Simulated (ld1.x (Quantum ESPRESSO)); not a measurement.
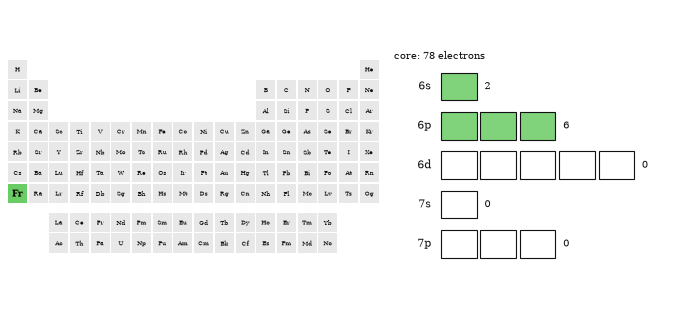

Left, the place of francium in the periodic table; right, the valence shells of the reference configuration: a box for each of the 2l + 1 orbitals, shaded by the share of the shell that is filled, with the electron count at the right.

**Run report: Fr, pseudopotential generation**

- system: francium (Fr, Z = 87), core [Xe] 4f14 5d10, reference valence 6s2 6p6 6d0 7s0 7p0 (an ion of charge +1), valence charge 9.
- method: PAW potential, PBE, scalar-relativistic, made with ld1.x (Quantum ESPRESSO) 7.5

### Input
```
 &input
   title='Fr', zed=87., rel=1, dft='PBE', iswitch=3,
   config='[Rn] 6d0 7s0 7p0',
   nld=3, rlderiv=3.65, eminld=-4.0, emaxld=5.0, deld=0.02
 /
 &inputp
   pseudotype=3, lpaw=.true., tm=.true., lloc=-2, rcloc=2.75,
   nlcc=.true., new_core_ps=.true., rcore=2.15,
   which_augfun='PSQ', rmatch_augfun_nc=.true.,
   file_pseudopw='Fr.UPF', file_wfcaegen='ae.wfc', file_wfcncgen='nc.wfc', file_beta='beta', file_chi='chi', file_wfcusgen='us.wfc'
 /
6
6S  1  0   2.00   0.00  2.25  2.75  0.0
7S  2  0   0.00   0.00  2.25  2.75  0.0
6P  2  1   6.00   0.00  2.85  3.35  0.0
7P  3  1   0.00   0.00  2.85  3.35  0.0
6D  3  2   0.00   0.00  2.85  3.30  0.0
6D  3  2   0.00   0.50  2.85  3.30  0.0
 &test
   configts(1)='6s2 6p6 6d0 7s0 7p0'
 /
```

Run as:
```bash
ld1.x < Fr.in > Fr.out
```

### The program's output
```
     Program LD1 v.7.5
     --------------------------- All-electron run ----------------------------

     Fr
     scalar relativistic calculation

     atomic number is 87.00
     dft =PBE   lsd =0 sic =0 latt =0  beta=0.20 tr2=1.0E-14
     Exchange-correlation= PBE
                           (   1   4   3   4   0   0   0)
     mesh =1287 r(mesh) = 100.39294 a.u. xmin = -7.00 dx = 0.01250
     1 Ry =  13.60569312 eV, c = 137.03599908

     n l     nl                  e(Ry)          e(Ha)          e(eV)
     1 0     1S 1( 2.00)     -7454.6466     -3727.3233   -101425.6334
     2 0     2S 1( 2.00)     -1364.0355      -682.0178    -18558.6487
     2 1     2P 1( 6.00)     -1152.5132      -576.2566    -15680.7408
     3 0     3S 1( 2.00)      -336.7611      -168.3805     -4581.8680
     3 1     3P 1( 6.00)      -277.1767      -138.5884     -3771.1817
     4 0     4S 1( 2.00)       -81.7738       -40.8869     -1112.5888
     4 1     4P 1( 6.00)       -62.2811       -31.1405      -847.3772
     3 2     3D 1(10.00)      -221.1623      -110.5812     -3009.0670
     5 0     5S 1( 2.00)       -16.6912        -8.3456      -227.0959
     5 1     5P 1( 6.00)       -10.9404        -5.4702      -148.8519
     4 2     4D 1(10.00)       -41.2097       -20.6048      -560.6859
     6 0     6S 1( 2.00)        -2.4798        -1.2399       -33.7395
     5 2     5D 1(10.00)        -4.6247        -2.3123       -62.9222
     4 3     4F 1(14.00)       -18.3371        -9.1686      -249.4894
     6 1     6P 1( 6.00)        -1.2799        -0.6400       -17.4142
     6 2     6D 1( 0.00)        -0.2986        -0.1493        -4.0624
     7 0     7S 1( 0.00)        -0.4369        -0.2184        -5.9441
     7 1     7P 1( 0.00)        -0.2453        -0.1227        -3.3375

     final scf error:  3.6E-15 reached in  24 iterations

     Etot =  -48516.911994 Ry,  -24258.455997 Ha, -660106.215867 eV

     Ekin =   55907.443293 Ry,   27953.721647 Ha,  760659.516737 eV
     Encl = -121885.601715 Ry,  -60942.800857 Ha,-1658338.093045 eV
     Eh   =   18316.786059 Ry,    9158.393030 Ha,  249212.570124 eV
     Exc  =    -855.539632 Ry,    -427.769816 Ha,  -11640.209683 eV

     normalization and overlap integrals

     s(1S/1S) =  1.000000  <r> =   0.0148  <r2> =    0.0003  r(max) =   0.0090
     s(2S/2S) =  1.000000  <r> =   0.0622  <r2> =    0.0046  r(max) =   0.0528
     s(2P/2P) =  1.000000  <r> =   0.0572  <r2> =    0.0040  r(max) =   0.0443
     s(3S/3S) =  1.000000  <r> =   0.1604  <r2> =    0.0295  r(max) =   0.1491
     s(3P/3P) =  1.000000  <r> =   0.1635  <r2> =    0.0310  r(max) =   0.1491
     s(4S/4S) =  1.000000  <r> =   0.3501  <r2> =    0.1382  r(max) =   0.3317
     s(4P/4P) =  1.000000  <r> =   0.3751  <r2> =    0.1597  r(max) =   0.3531
     s(3D/3D) =  1.000000  <r> =   0.1484  <r2> =    0.0258  r(max) =   0.1220
     s(5S/5S) =  1.000000  <r> =   0.7497  <r2> =    0.6283  r(max) =   0.7023
     s(5P/5P) =  1.000000  <r> =   0.8475  <r2> =    0.8069  r(max) =   0.7859
     s(4D/4D) =  1.000000  <r> =   0.3914  <r2> =    0.1764  r(max) =   0.3576
     s(6S/6S) =  1.000000  <r> =   1.7601  <r2> =    3.4723  r(max) =   1.5826
     s(5D/5D) =  1.000000  <r> =   1.0341  <r2> =    1.2211  r(max) =   0.9018
     s(4F/4F) =  1.000000  <r> =   0.3972  <r2> =    0.1863  r(max) =   0.3156
     s(6P/6P) =  1.000000  <r> =   2.2364  <r2> =    5.6594  r(max) =   1.9330
     s(6D/6D) =  1.000000  <r> =   4.1559  <r2> =   20.2164  r(max) =   3.2677
     s(7S/7S) =  1.000000  <r> =   4.6464  <r2> =   24.1689  r(max) =   4.1437
     s(7P/7P) =  1.000000  <r> =   6.2908  <r2> =   44.6238  r(max) =   5.5239

     ------------------------ End of All-electron run ------------------------

     --------------------- Generating PAW atomic setup --------------------

      Generating local potential from pseudized AE potential:
      Matching radius rcloc =   2.7500
      Enforcing V''(0)=0 (lloc=-2)

      Local pseudo, rcloc= 2.743 Estimated cut-off energy=     4.17 Ry

      Computing core charge for nlcc:

       r > 2.16 : true rho core
      Core charge pseudized with two Bessel functions
      Integrated core pseudo-charge :   4.67
      Wfc-us  6S rcutus= 2.743  Estimated cut-off energy=     7.30 Ry
      Wfc-us  7S rcutus= 2.743  Estimated cut-off energy=    14.64 Ry
      Wfc-us  6P rcutus= 3.350  Estimated cut-off energy=     7.55 Ry
      Wfc-us  7P rcutus= 3.350  Estimated cut-off energy=    13.86 Ry
      Wfc-us  6D rcutus= 3.268  Estimated cut-off energy=    10.38 Ry
      Wfc-us  6D rcutus= 3.268  Estimated cut-off energy=    12.70 Ry

     Required augmentation: PSQ   radius:    3.350000

     Q pseudized with Bessel functions
     Expected ecutrho=      71.2096 due to l1=  0   l2=  2

 %%%%%%%%%%%%%%%%%%%%%%%%%%%%%%%%%%%%%%%%%%%%%%%%%%%%%%%%%%%%%%%%%%%%%%%%%%%%%%
     Error in routine new_paw_hamiltonian (1):
     negative rho
 %%%%%%%%%%%%%%%%%%%%%%%%%%%%%%%%%%%%%%%%%%%%%%%%%%%%%%%%%%%%%%%%%%%%%%%%%%%%%%

     stopping ...
```

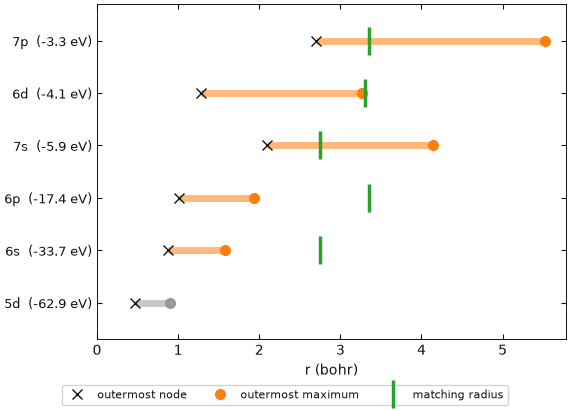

Outer shells of the all-electron reference atom: each bar runs from the outermost node (or the nucleus) to the outermost maximum of u(r); the tick is the radius chosen for the pseudo-wave. Shells without a tick have no pseudo-wave of their own. Levels, nodes and maxima are from ld1.x, scalar-relativistic.

- Radii against the shells: 6s: 2.75 bohr, outside the maximum; 6p: 3.35 bohr, outside the maximum; 7s: 2.75 bohr, between node and maximum; 6d: 3.30 bohr, outside the maximum; 7p: 3.35 bohr, between node and maximum.

### What the run reported

- outcome: ended with an error
- hardware: 1 CPU thread, shared host

### What went wrong

The generator stopped with the message “new_paw_hamiltonian: negative rho”. In words: the spherical valence density built from the smooth waves and the augmentation charge turned negative at some radius.

Run time: the calculation behind this lasted 0.2 s of wall time on one thread (processor not recorded).
